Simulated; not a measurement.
## CS2: a changed input and its effect

System: CS2 (Fm-3m, 3 atoms in the cell).
Method of the first run: DFT PBE+D3(BJ), scalar-relativistic, plane waves, PAW, spin-polarised.

The structure was made by a generator, so it may or may not be a known phase. Text and figures count atoms from 1; the logs count them from 0 in places.

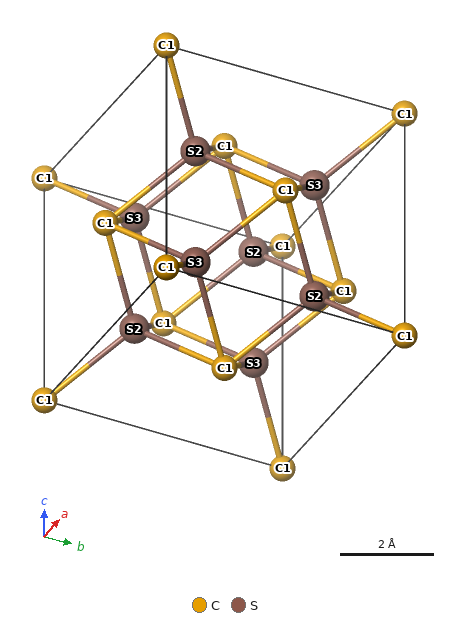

Fig. 1: The structure (ball-and-stick view of the cell 4 times as large as that of the calculation, set on its symmetry axes, seen at an oblique angle; atoms are numbered from 1 in the order of the input).

**Input, the first run**
```yaml
crystal:
  lattice:
    - [0.0, 2.89639439, 2.89639439]
    - [2.89639439, 0.0, 2.89639439]
    - [2.89639439, 2.89639439, 0.0]
  atoms:
    - { symbol: C, position: [0.0, 0.0, 0.0], spin: 1.0 }
    - { symbol: S, position: [0.25, 0.25, 0.25] }
    - { symbol: S, position: [0.75, 0.75, 0.75] }
basis:
  ecutwfc: 420
kpoints:
  mp_grid: { grid: [6, 6, 6] }
hamiltonian:
  xc: pbe
  dispersion: d3bj
scf:
  occupations: { method: gaussian, width: 0.1 }
  lower_state_search: "off"
output:
  forces: true
  stress: true
  eigenvalues: true
  populations: true
magnetization:
  spin_polarized: true
```

Command:
```bash
dft run input.yaml --threads 1 --pin off --max-ram 2560MiB --backend cpu --events-out ev --progress --plain --runs-dir out
```

Hardware: 1 thread of Arm Neoverse V1, 24 GiB of memory available, shared host.

**Output, shortened to warnings, some set-up lines, iterations and results (the first run)**
```
WARN: the starting moments were not kept: the SCF closed with an absolute magnetisation of 4.8e-7 μB, where they sum to 1 μB in size (1 site). That is at most 0.1 of that sum. Measured as dr2_m measures the in/out step, that magnetisation stands 2.6e-14 eV from none, at or under the dr2_threshold of 1.0e-7 eV: it is no larger than a step whose dr2_m would equal this threshold. The system may hold …
Basis set: ecut = 420 eV, 941 PW (Γ), exchange–correlation on 60×60×60 points (8 copies of the dense FFT grid, shifted against one another)
Symmetry: 48 space group operations
k-points: 16 of 216
Initial density: superposition of atomic densities (chi_scale 0.1, normalization cell)
[...]
SCF iter   1: F=—  HF=-2048.875980 eV  |F-HF|=—  |Δ(HF+E_count)|=         —  Δρ=2.13e-2 (↑1.92e-2 ↓2.13e-2)  dr2=1.48e-1  dr2_m=1.58e-1  M=0.034 μB ∫|m|=0.542 μB  β_m=0.30  …
SCF iter   2: F=—  HF=-2048.941210 eV  |F-HF|=—  |Δ(HF+E_count)|=   6.52e-2  Δρ=1.86e-2 (↑1.86e-2 ↓1.30e-2)  dr2=4.36e-2  dr2_m=1.01e-1  M=0.027 μB ∫|m|=0.429 μB  β_m=0.30  …
SCF iter   3: F=—  HF=-2048.985204 eV  |F-HF|=—  |Δ(HF+E_count)|=   4.40e-2  Δρ=1.23e-2 (↑1.23e-2 ↓1.17e-2)  dr2=1.62e-2  dr2_m=6.01e-2  M=0.024 μB ∫|m|=0.363 μB  β_m=0.30  …
SCF iter   4: F=—  HF=-2049.012918 eV  |F-HF|=—  |Δ(HF+E_count)|=   2.77e-2  Δρ=9.23e-3 (↑9.05e-3 ↓9.23e-3)  dr2=2.19e-4  dr2_m=3.72e-2  M=0.018 μB ∫|m|=0.302 μB  β_m=0.30  …
SCF iter   5: F=—  HF=-2049.031023 eV  |F-HF|=—  |Δ(HF+E_count)|=   1.81e-2  Δρ=7.36e-3 (↑7.32e-3 ↓7.36e-3)  dr2=3.00e-5  dr2_m=2.40e-2  M=0.011 μB ∫|m|=0.253 μB  β_m=0.30  …
[... 7 lines ...]
SCF iter  13: F=—  HF=-2049.065023 eV  |F-HF|=—  |Δ(HF+E_count)|=   7.34e-6  Δρ=4.00e-5 (↑3.61e-5 ↓4.00e-5)  dr2=4.93e-6  dr2_m=8.34e-9  M=-0.000 μB ∫|m|=0.000 μB  β_m=0.91  …
SCF iter  14: F=-2049.065022 eV  HF=-2049.065022 eV  |F-HF|=1.08e-8  |Δ(HF+E_count)|=   8.96e-7  Δρ=4.92e-6 (↑4.92e-6 ↓3.19e-6)  dr2=2.22e-8  dr2_m=4.57e-9  M=-0.000 μB …
SCF iter  15: F=-2049.065022 eV  HF=-2049.065022 eV  |F-HF|=5.37e-11  |Δ(HF+E_count)|=   7.57e-9  Δρ=3.64e-7 (↑2.72e-7 ↓3.64e-7)  dr2=4.08e-11  dr2_m=3.91e-11  M=-0.000 μB …
SCF iter  16: F=-2049.065022 eV  HF=-2049.065022 eV  |F-HF|=2.27e-12  |Δ(HF+E_count)|=  9.32e-11  Δρ=6.51e-8 (↑6.51e-8 ↓3.09e-8)  dr2=4.21e-12  dr2_m=2.90e-13  M=-0.000 μB …
SCF 1 converged in 16 iterations: F = -2049.065022 eV  dr2 = 4.21e-12
SCF converged after 16 iterations
Magnetization: -0.0000 μB (8.0000 up, 8.0000 down)
Absolute magnetization: 0.0000 μB (∫|ρ↑−ρ↓|, with the PAW one-centre terms)
Spin contamination: 0.0000 ħ² per cell (⟨S²⟩ above its minimum at these occupations)
Per-site moments (μB) at R_I (Å): [(5.606569044125467e-9, 1.034694837461477), (-1.0577689695781009e-7, 1.0346948374614773), (-1.0577689694854634e-7, 1.034694837461477)]
Free energy (F): -2049.065022 eV
Harris-Foulkes:  -2049.065022 eV  (|F-HF|=2.27e-12)
Internal energy: -2049.061639 eV  (E = F + TS)
E sigma→0 (E₀):  -2049.063330 eV
Entropy (-TS):   -0.003383 eV (-1.128 meV/atom)
Fermi energy:    6.408451 eV
--- Per-component energies (eV) ---
  E_band       = 3.045691
  E_kinetic    = 277.147671
  E_local      = -249.714271  (includes V_loc(G=0)·N_el)
  E_nonlocal   = 88.031576
  E_hartree    = 62.791566
  E_xc         = -234.997273
  E_vxc        = -224.802470  (∫ρ·V_xc dr)
  E_paw        = -1296.857124  (= ΣΔE_a)
  E_vpaw       = -13.199922  (= ΣTr[D̂ρ^β])
  E_aug_tail   = 0.000002  (compensation charges beyond the density's cutoff)
  E_ewald      = -694.671489
  E_disp       = -0.792297  (pairwise vdW)
  E_smearing   = -0.003383  (= −TS)
  E_closure    = -0.000000  (closes the sum)
  Σ components = -2049.065022   (vs F -2049.065022, Δ=0.00e0)
--- Forces (eV/Å), atoms counted from 1 ---
  atom   1  C     -0.00000000     0.00000000    -0.00000000
  atom   2  S      0.00000000     0.00000000    -0.00000000
  atom   3  S     -0.00000000    -0.00000000    -0.00000000
  max |Σ_I F_I| component: 4.63e-17 eV/Å
--- Stress (GPa, compression-positive) ---
       -9.455642       0.000000       0.000000
        0.000000      -9.455642       0.000000
        0.000000       0.000000      -9.455642
  P = ⅓ Tr σ = -9.4556 GPa (-94.556 kbar)
--- Löwdin populations: 3 sites ---
  site symbol       q [e]    m [muB]
     0      C      4.2986     0.0000
     1      S      5.7923    -0.0000
     2      S      5.7923    -0.0000
  spilling = 0.007296 (of n_electrons = 16.000000)
```

The input of the second run differs as follows (lines with − go, lines with + come):
```diff
-    - { symbol: C, position: [0.0, 0.0, 0.0], spin: 1.0 }
+    - { symbol: C, position: [0.0, 0.0, 0.0] }
-  populations: true
-magnetization:
-  spin_polarized: true
```

Predict how the results change.

The energy is the same within 0.01 meV per atom. The SCF takes 6 iterations against 16. The two runs start from different initial densities, which also moves the count.

**Output, shortened to warnings, some set-up lines, iterations and results (the second run)**
```
Basis set: ecut = 420 eV, 941 PW (Γ), exchange–correlation on 60×60×60 points (8 copies of the dense FFT grid, shifted against one another)
Symmetry: 48 space group operations
k-points: 16 of 216
Initial density: superposition of atomic densities (neutral atoms: chi_scale 0, normalization atom), corrected by the library's trained network
[...]
SCF iter   1: F=—  HF=-2049.065501 eV  |F-HF|=—  |Δ(HF+E_count)|=         —  Δρ=9.82e-4  dr2=1.56e-4  ethr=1.77e-3  ⟨swp⟩=6.1  Hψ=1183  notcnv=0
SCF iter   2: F=—  HF=-2049.064784 eV  |F-HF|=—  |Δ(HF+E_count)|=   7.17e-4  Δρ=5.10e-4  dr2=3.62e-5  ethr=9.73e-7  ⟨swp⟩=2.2  Hψ=456  notcnv=0
SCF iter   3: F=—  HF=-2049.065019 eV  |F-HF|=—  |Δ(HF+E_count)|=   2.35e-4  Δρ=7.69e-5  dr2=2.62e-6  ethr=2.26e-7  ⟨swp⟩=2.0  Hψ=318  notcnv=0
SCF iter   4: F=—  HF=-2049.065022 eV  |F-HF|=—  |Δ(HF+E_count)|=   2.07e-6  Δρ=2.73e-5  dr2=3.76e-7  ethr=1.64e-8  ⟨swp⟩=2.5  Hψ=296  notcnv=0
SCF iter   5: F=-2049.065022 eV  HF=-2049.065022 eV  |F-HF|=9.85e-9  |Δ(HF+E_count)|=   3.13e-7  Δρ=4.97e-6  dr2=1.59e-8  ethr=2.35e-9  ⟨swp⟩=2.2  Hψ=310  notcnv=0
SCF iter   6: F=-2049.065022 eV  HF=-2049.065022 eV  |F-HF|=6.46e-11  |Δ(HF+E_count)|=   2.89e-9  Δρ=7.10e-7  dr2=2.87e-10  ethr=9.92e-11  ⟨swp⟩=1.4  Hψ=608  notcnv=0
SCF 1 converged in 6 iterations: F = -2049.065022 eV  dr2 = 2.87e-10
SCF converged after 6 iterations
Free energy (F): -2049.065022 eV
Harris-Foulkes:  -2049.065022 eV  (|F-HF|=6.46e-11)
Internal energy: -2049.061639 eV  (E = F + TS)
E sigma→0 (E₀):  -2049.063330 eV
Entropy (-TS):   -0.003383 eV (-1.128 meV/atom)
Fermi energy:    6.408461 eV
--- Per-component energies (eV) ---
  E_band       = 3.045821
  E_kinetic    = 277.147576
  E_local      = -249.714157  (includes V_loc(G=0)·N_el)
  E_nonlocal   = 88.031550
  E_hartree    = 62.791533
  E_xc         = -234.997234
  E_vxc        = -224.802425  (∫ρ·V_xc dr)
  E_paw        = -1296.857123  (= ΣΔE_a)
  E_vpaw       = -13.199914  (= ΣTr[D̂ρ^β])
  E_aug_tail   = 0.000002  (compensation charges beyond the density's cutoff)
  E_ewald      = -694.671489
  E_disp       = -0.792297  (pairwise vdW)
  E_smearing   = -0.003383  (= −TS)
  E_closure    = -0.000000  (closes the sum)
  Σ components = -2049.065022   (vs F -2049.065022, Δ=0.00e0)
--- Forces (eV/Å), atoms counted from 1 ---
  atom   1  C     -0.00000000    -0.00000000    -0.00000000
  atom   2  S     -0.00000000    -0.00000000    -0.00000000
  atom   3  S     -0.00000000     0.00000000     0.00000000
  max |Σ_I F_I| component: 1.11e-16 eV/Å
--- Stress (GPa, compression-positive) ---
       -9.455648       0.000000      -0.000000
        0.000000      -9.455648       0.000000
        0.000000      -0.000000      -9.455648
  P = ⅓ Tr σ = -9.4556 GPa (-94.556 kbar)
```

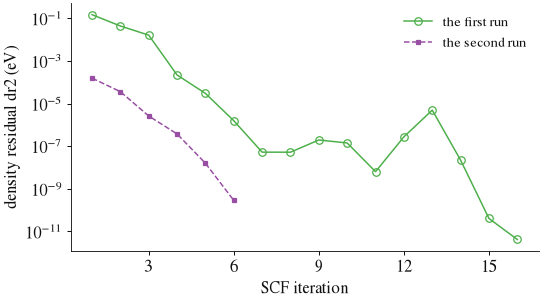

Fig. 2: Convergence of the two runs: density residual dr2 against the SCF iteration. The first run takes 16 iterations in all, and the second run takes 6.

**The two runs side by side**

| quantity | the first run | the second run |
| --- | --- | --- |
| outcome | converged | converged |
| free energy per atom (eV) | −683.0217 | −683.0217 |
| energy per atom, smearing taken to zero (eV) | −683.0211 | −683.0211 |
| gap on the mesh (eV) | 0.00 | 0.00 |
| net moment of the cell (μB) | 0.00 | – |
| absolute moment of the cell (μB) | 0.00 | – |
| pressure (GPa) | −9.46 | −9.46 |
| largest force (eV/Å) | 0.000 | 0.000 |
| SCF iterations | 16 | 6 |
| irreducible k-points | 16 | 16 |
| plane waves at Γ | 941 | 941 |
| wall time (shared host) | 3 s | 0.82 s |

For both runs: The cell is under a tension of 9.5 GPa at this level, so it is not at its equilibrium volume. For the first run: Warnings: some starting moments were not kept.
